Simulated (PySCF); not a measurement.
**C5H11B2F2N (SMILES NB(CB(F)F)C1CCC1): density, localisation and related maps**

```csv
atom,x (Å),y (Å),z (Å)
N,-1.0903,-1.7462,0.1792
B,-0.7726,-0.4129,0.0156
C,-1.8764,0.5738,-0.6267
B,-3.1269,0.6088,0.2985
F,-4.0366,-0.3589,0.3157
F,-3.3571,1.5461,1.2033
C,0.6467,0.1437,0.4546
C,1.4089,1.1034,-0.4911
C,2.7001,0.3176,-0.2273
C,1.8790,-0.7915,0.4426
H,-0.4585,-2.4254,0.5696
H,-1.9932,-2.1324,-0.0420
H,-2.1430,0.1698,-1.6025
H,-1.4575,1.5661,-0.7699
H,0.5533,0.6123,1.4387
H,1.4218,2.1526,-0.2026
H,1.0747,1.0268,-1.5239
H,3.2705,0.0253,-1.1074
H,3.3666,0.8251,0.4679
H,2.2382,-1.1309,1.4126
H,1.7435,-1.6560,-0.2054
```

Geometry: GFN2-xTB.

Method: PBE0/pcSseg-1, SCF density, gas phase, non-relativistic (PySCF 2.14.0).

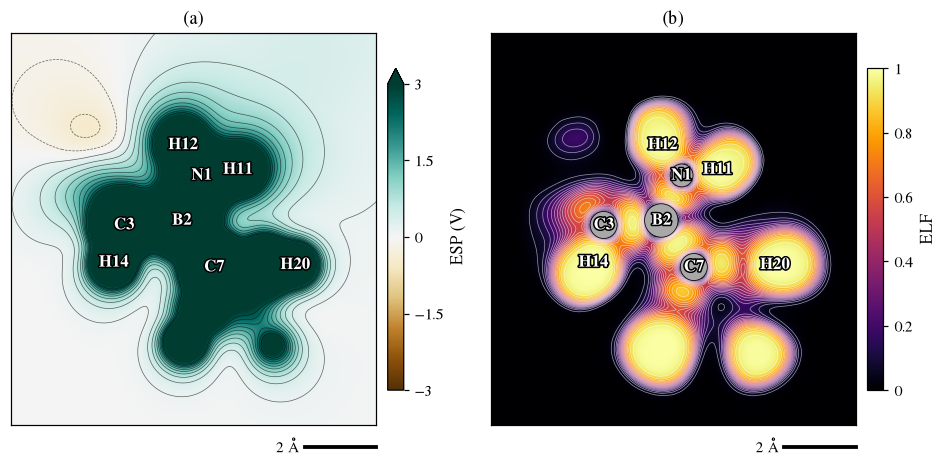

Figure 1. (a) electrostatic potential; (b) electron localisation function on the plane of atoms H11, N1 and H12. Grey discs cover the atomic cores in the ELF map.

Q: What does the map show?

A:
- The section cuts through N, B, C and H sites.
- B–N (1.38 Å): the ELF peaks at about 0.95 between the atoms; a short, strongly polar bond.
- N–H (1.01 Å): the ELF climbs to about 1 towards the hydrogen, as it does in any bond to H (a covalent bond by its length).
- C–B (1.61 Å): the ELF peaks at about 0.95 between the atoms: a shared electron pair.
- C–H (1.09 Å): the ELF climbs to about 1 towards the hydrogen (an ordinary covalent bond to hydrogen).
- In this plane, outside the dense part of the molecule, the potential is most negative (−0.5 V) near F5, which lies off the plane.

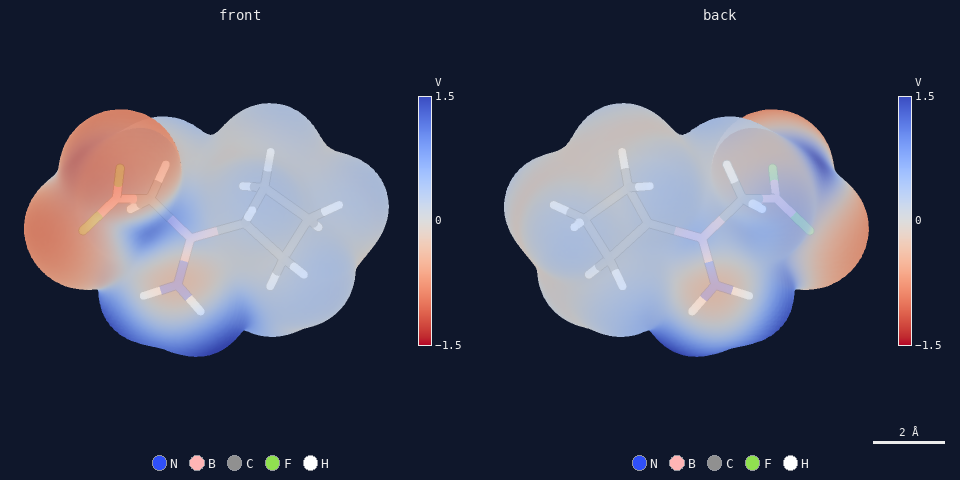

Figure 2. The electrostatic potential painted on the density surface at 0.001 e/bohr³, seen from the front and from behind; the colour scale runs from red (negative) to blue (positive).

Q: Which sites attract a positive test charge, and which a negative one?

A: A positive charge is drawn to the negative regions and a negative charge to the positive ones. The most negative region (about −0.9 V, or −21 kcal/mol for a unit charge) lies over F5 and F6, the most positive (about +1.5 V, or +35 kcal/mol for a unit charge) over H11.

Q: What dipole moment does the calculation give?

A: Its dipole moment is 2.30 D.

The PBE0/pcSseg-1 NMR shielding run behind this (21 atoms in its input) took 61 s of wall time on one thread of Arm Neoverse V1, with a peak memory of 1 GiB. The host was shared, so the time is rough.
